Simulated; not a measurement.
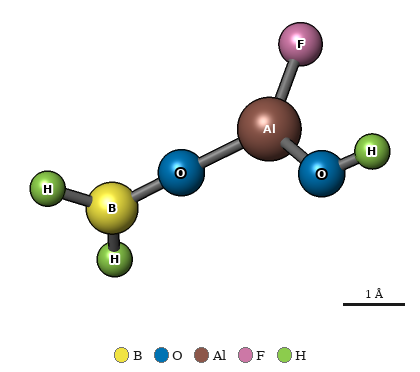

*The starting structure (ball-and-stick view, seen at a tilt). Sticks mark near contacts.*

**Run report: AlBH3O2F, nudged elastic band**

AlBH3O2F, computed with RKS PBE-D4/def2-SVP.

It belongs to a series of runs on one base structure; here: band between the two ends.

Input:
```yaml
crystal:
  periodic: [false, false, false]
  atoms:
    - { symbol: B, position_ang: [-0.24249, 1.948436, 0.039857] }
    - { symbol: O, position_ang: [-0.064497, 0.626807, -0.13532] }
    - { symbol: Al, position_ang: [0.148292, -1.043966, -0.338509] }
    - { symbol: O, position_ang: [0.271948, -2.023731, 1.04424] }
    - { symbol: F, position_ang: [0.228432, -1.654653, -1.888545] }
    - { symbol: H, position_ang: [-1.379669, 2.394552, 0.116195] }
    - { symbol: H, position_ang: [0.735963, 2.679473, 0.118461] }
    - { symbol: H, position_ang: [0.39422, -2.984018, 0.987821] }
basis:
  gaussian: { orbitals: def2-SVP }
hamiltonian:
  xc: pbe
  dispersion: d4
neb:
  order_check: false
  images: 6
  f_tol: 0.05
  max_iterations: 60
  initial_path: idpp
  climbing: false
  final_atoms:
    - { symbol: B, position_ang: [-0.22791955, 1.82914581, 0.10148805] }
    - { symbol: O, position_ang: [-0.05549621, 0.51750454, -0.14502202] }
    - { symbol: Al, position_ang: [0.15785456, -1.12685712, -0.53058052] }
    - { symbol: O, position_ang: [0.31740013, -2.35219812, 0.6336207] }
    - { symbol: F, position_ang: [0.21391683, -1.55672099, -2.13631346] }
    - { symbol: H, position_ang: [-1.36296339, 2.27473689, 0.20766214] }
    - { symbol: H, position_ang: [0.75387949, 2.54970015, 0.2240871] }
    - { symbol: H, position_ang: [0.29552714, -2.19241116, 1.58925801] }
```

Hardware: 1 thread of Arm Neoverse V1, 24 GiB of memory available, shared host.

Command:
```bash
dft run input.yaml --threads 1 --pin off --max-ram 2048MiB --backend cpu --events-out ev --progress --plain --runs-dir out
```

Log:
```
Engine: dft, aarch64-unknown-linux-gnu
Functional definition: PBE
  parameter kappa = 0.804
  parameter beta = 0.06672455060314922
  exchange = pbe_x(kappa = kappa, mu = beta*pi^2/3)
  correlation = pbe_c(beta = beta)
955 factors; their error is unknown
mean field evaluation 1: about -14105.7455 eV, gradient 8.5e1 eV
mean field evaluation 2: about -14043.9537 eV, gradient 1.9e2 eV
mean field evaluation 4: about -14118.2350 eV, gradient 1.8e1 eV
mean field evaluation 8: about -14118.7646 eV, gradient 2.8e-1 eV
mean field evaluation 16: about -14118.7238 eV, gradient 6.4e-5 eV
mean field -14118.72378948 eV, -518.8535292487 hartree, gradient 6.4e-5 eV, S^2 0.000000; 0 other end points of the search recorded, 0 dependent functions left out
the calculation of the forces begins
reference -14118.72383167 eV, -518.8535307993 hartree; 23, 23 occupied and 66, 66 virtual orbitals, 955 factors
955 factors; their error is unknown
mean field evaluation 32: about -14118.6951 eV, gradient 6.3e-4 eV
mean field -14118.69511949 eV, -518.8524756461 hartree, gradient 6.3e-5 eV, S^2 0.000000; 0 other end points of the search recorded, 0 dependent functions left out
[... from here on the field's lines of each further geometry are left out, up to the last ...]
NEB iter   1: max|band force component| = 8.094e-1 eV/Å  barrier→ = 0.1725 eV  barrier← = 0.1439 eV  Δτ_max = 0.0235 Å  (206 SCF iters)
NEB iter   2: max|band force component| = 4.492e-1 eV/Å  barrier→ = 0.1457 eV  barrier← = 0.1172 eV  Δτ_max = 0.0606 Å  (166 SCF iters)
NEB iter   3: max|band force component| = 5.248e-1 eV/Å  barrier→ = 0.1342 eV  barrier← = 0.1057 eV  Δτ_max = 0.0304 Å  (166 SCF iters)
NEB iter   4: max|band force component| = 1.397e-1 eV/Å  barrier→ = 0.1272 eV  barrier← = 0.0987 eV  Δτ_max = 0.0612 Å  (165 SCF iters)
NEB iter   5: max|band force component| = 3.322e-1 eV/Å  barrier→ = 0.1386 eV  barrier← = 0.1101 eV  Δτ_max = 0.0304 Å  (163 SCF iters)
NEB iter   6: max|band force component| = 1.865e-1 eV/Å  barrier→ = 0.1271 eV  barrier← = 0.0985 eV  Δτ_max = 0.0360 Å  (163 SCF iters)
NEB iter   7: max|band force component| = 1.402e-1 eV/Å  barrier→ = 0.1286 eV  barrier← = 0.1000 eV  Δτ_max = 0.0371 Å  (166 SCF iters)
NEB iter   8: max|band force component| = 9.235e-2 eV/Å  barrier→ = 0.1259 eV  barrier← = 0.0973 eV  Δτ_max = 0.0603 Å  (160 SCF iters)
NEB iter   9: max|band force component| = 4.426e-1 eV/Å  barrier→ = 0.1408 eV  barrier← = 0.1123 eV  Δτ_max = 0.0303 Å  (164 SCF iters)
NEB iter  10: max|band force component| = 7.993e-2 eV/Å  barrier→ = 0.1244 eV  barrier← = 0.0958 eV  Δτ_max = 0.0080 Å  (169 SCF iters)
the calculation of the forces begins
reference -14118.68851881 eV, -518.8522330755 hartree; 23, 23 occupied and 66, 66 virtual orbitals, 955 factors
955 factors; their error is unknown
mean field evaluation 640: about -14118.6377 eV, gradient 5.2e-2 eV
mean field -14118.59848441 eV, -518.8489243724 hartree, gradient 1.0e-5 eV, S^2 0.000000; 1 other end points of the search recorded, 0 dependent functions left out
the calculation of the forces begins
reference -14118.59852694 eV, -518.8489259354 hartree; 23, 23 occupied and 66, 66 virtual orbitals, 955 factors
NEB iter  11: max|band force component| = 3.634e-2 eV/Å  barrier→ = 0.1247 eV  barrier← = 0.0962 eV  Δτ_max = 0.0000 Å  (328 SCF iters)
```

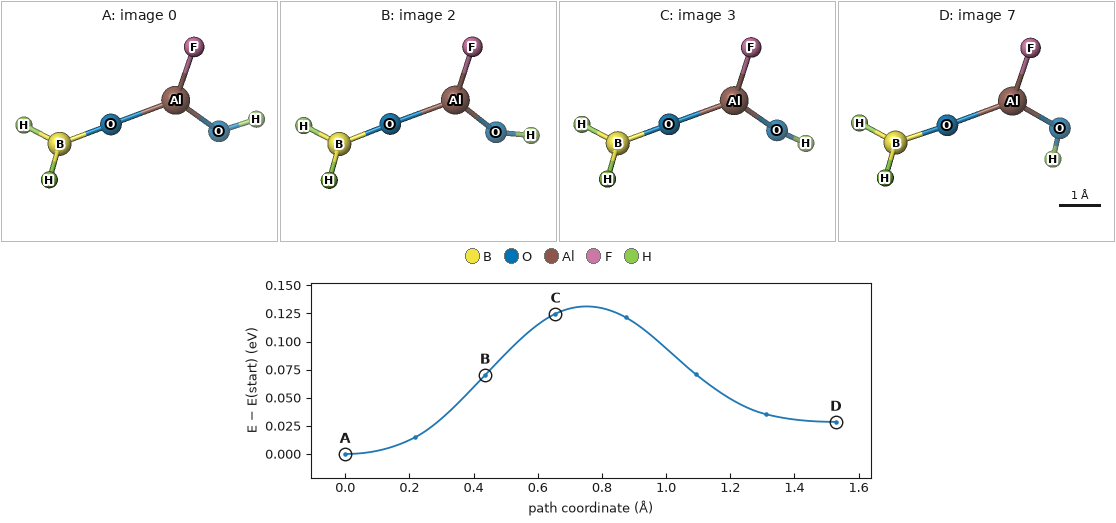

*Images of the last band (counted from 0; ball-and-stick, seen at a tilt) above the energy along the path; the line is a cubic interpolation that uses the forces.*

The highest image is number 3, 0.125 eV above the start and 0.096 eV above the end; the end lies 0.029 eV above the start. The path is 1.53 Å long. The band converged in 11 iterations.

```
Total energy: -14118.72780433 eV, -518.8536767916 hartree
Atom 0 at    -0.239191     1.902840     0.138549 Å, force    -0.007761     0.010188    -0.013464 eV/Å
Atom 1 at    -0.064924     0.603320    -0.152803 Å, force     0.000582    -0.003306    -0.009665 eV/Å
Atom 2 at     0.147225    -1.045428    -0.506092 Å, force     0.007063     0.016631    -0.001743 eV/Å
Atom 3 at     0.292207    -2.144482     0.722467 Å, force    -0.010030     0.060914     0.071420 eV/Å
Atom 4 at     0.203352    -1.460352    -2.118689 Å, force     0.000488    -0.027278     0.017922 eV/Å
Atom 5 at    -1.375226     2.342072     0.266436 Å, force     0.000980     0.004074     0.003865 eV/Å
Atom 6 at     0.740376     2.625651     0.270747 Å, force     0.001332     0.001502     0.003055 eV/Å
Atom 7 at     0.388379    -2.880723     1.323585 Å, force     0.007346    -0.062727    -0.071390 eV/Å
Dipole moment:     0.057881    -0.461024     0.347425 e Å
this run last wrote the band of iteration 11 to [file]
```

The last band as extended XYZ (Å, eV, eV/Å):
```
8
Properties=species:S:1:pos:R:3:forces:R:3 image=0 energy=-14118.85246
B    -0.2425    1.9484    0.0399   -0.0012   0.0003   0.0002
O    -0.0645    0.6268   -0.1353    0.0008  -0.0026  -0.0018
Al    0.1483   -1.0440   -0.3385   -0.0003   0.0030   0.0073
O     0.2719   -2.0237    1.0442   -0.0003   0.0018  -0.0032
F     0.2284   -1.6547   -1.8885    0.0003  -0.0010  -0.0037
H    -1.3797    2.3946    0.1162   -0.0002   0.0016   0.0001
H     0.7360    2.6795    0.1185    0.0003  -0.0008  -0.0001
H     0.3942   -2.9840    0.9878    0.0006  -0.0023   0.0012
8
Properties=species:S:1:pos:R:3:forces:R:3 image=1 energy=-14118.83754
B    -0.2407    1.9234    0.0694   -0.0020   0.0142  -0.0055
O    -0.0666    0.6168   -0.1920   -0.0002   0.0025  -0.0052
Al    0.1491   -1.0517   -0.4140   -0.0031   0.0191   0.0300
O     0.2704   -1.9931    0.9849   -0.0022   0.0185   0.0727
F     0.2233   -1.6202   -1.9800    0.0073  -0.0524   0.0418
H    -1.3766    2.3655    0.1822   -0.0018   0.0082  -0.0031
H     0.7399    2.6462    0.1888   -0.0003   0.0075  -0.0038
H     0.3934   -2.9441    1.1050    0.0024  -0.0175  -0.1268
8
Properties=species:S:1:pos:R:3:forces:R:3 image=2 energy=-14118.78203
B    -0.2394    1.9100    0.1010   -0.0052   0.0126  -0.0047
O    -0.0647    0.6075   -0.1761    0.0019   0.0031  -0.0277
Al    0.1493   -1.0516   -0.4689    0.0004   0.0079   0.0310
O     0.2788   -2.0446    0.8692   -0.0148   0.1111   0.1749
F     0.2122   -1.5358   -2.0624    0.0076  -0.0609   0.0278
H    -1.3756    2.3501    0.2224   -0.0024   0.0071  -0.0006
H     0.7399    2.6340    0.2272    0.0015   0.0034  -0.0018
H     0.3916   -2.9266    1.2318    0.0109  -0.0842  -0.1990
8
Properties=species:S:1:pos:R:3:forces:R:3 image=3 energy=-14118.72776
B    -0.2392    1.9028    0.1385   -0.0078   0.0102  -0.0135
O    -0.0649    0.6033   -0.1528    0.0006  -0.0033  -0.0097
Al    0.1472   -1.0454   -0.5061    0.0071   0.0166  -0.0017
O     0.2922   -2.1445    0.7225   -0.0100   0.0609   0.0714
F     0.2034   -1.4604   -2.1187    0.0005  -0.0273   0.0179
H    -1.3752    2.3421    0.2664    0.0010   0.0041   0.0039
H     0.7404    2.6257    0.2707    0.0013   0.0015   0.0031
H     0.3884   -2.8807    1.3236    0.0073  -0.0627  -0.0714
8
Properties=species:S:1:pos:R:3:forces:R:3 image=4 energy=-14118.73093
B    -0.2386    1.8942    0.1855    0.0005  -0.0031   0.0053
O    -0.0641    0.5933   -0.1036    0.0005  -0.0052  -0.0006
Al    0.1476   -1.0390   -0.5326   -0.0031   0.0330   0.0164
O     0.3076   -2.2698    0.5651    0.0128  -0.1031  -0.0855
F     0.1925   -1.3835   -2.1609   -0.0011   0.0067  -0.0004
H    -1.3743    2.3340    0.3141    0.0005  -0.0011   0.0007
H     0.7412    2.6162    0.3209   -0.0005  -0.0023   0.0001
H     0.3803   -2.8024    1.3556   -0.0096   0.0751   0.0639
8
Properties=species:S:1:pos:R:3:forces:R:3 image=5 energy=-14118.78157
B    -0.2370    1.8761    0.2227    0.0013  -0.0071   0.0054
O    -0.0621    0.5727   -0.0618    0.0038  -0.0301   0.0339
Al    0.1490   -1.0448   -0.5496   -0.0024   0.0106  -0.0044
O     0.3236   -2.3799    0.4494    0.0179  -0.1341  -0.0894
F     0.1858   -1.3320   -2.1886   -0.0018   0.0177  -0.0093
H    -1.3724    2.3171    0.3495    0.0027  -0.0129   0.0029
H     0.7421    2.5994    0.3556    0.0007  -0.0135   0.0026
H     0.3632   -2.6657    1.3670   -0.0222   0.1694   0.0582
8
Properties=species:S:1:pos:R:3:forces:R:3 image=6 energy=-14118.81713
B    -0.2331    1.8408    0.2570   -0.0028  -0.0079   0.0053
O    -0.0587    0.5381   -0.0343    0.0035  -0.0168   0.0131
Al    0.1505   -1.0598   -0.5846    0.0048  -0.0121  -0.0185
O     0.3313   -2.4288    0.3953    0.0015  -0.0131  -0.0059
F     0.1828   -1.3022   -2.2303   -0.0017   0.0034  -0.0099
H    -1.3684    2.2801    0.3878    0.0020  -0.0109   0.0059
H     0.7461    2.5629    0.3925    0.0027  -0.0132   0.0053
H     0.3418   -2.4883    1.3607   -0.0100   0.0705   0.0045
8
Properties=species:S:1:pos:R:3:forces:R:3 image=7 energy=-14118.82392
B    -0.2327    1.8252    0.1482    0.0010  -0.0055  -0.0010
O    -0.0580    0.5205   -0.1316   -0.0003  -0.0016  -0.0016
Al    0.1579   -1.1132   -0.5589    0.0001   0.0029   0.0027
O     0.3285   -2.3663    0.5737   -0.0014   0.0011  -0.0004
F     0.2050   -1.5032   -2.1751    0.0003   0.0013   0.0007
H    -1.3684    2.2644    0.2724   -0.0006   0.0008   0.0007
H     0.7477    2.5456    0.2823    0.0002   0.0011  -0.0004
H     0.3123   -2.2301    1.5331    0.0006  -0.0001  -0.0007
```

Summary:

```tsv
quantity	value
outcome	converged
highest image above the start	0.125 eV
highest image above the end	0.096 eV
wall time	2.7 min
peak memory	0.12 GiB
```

Remarks:

Whether the highest image is a saddle point, and of what order, was not checked.
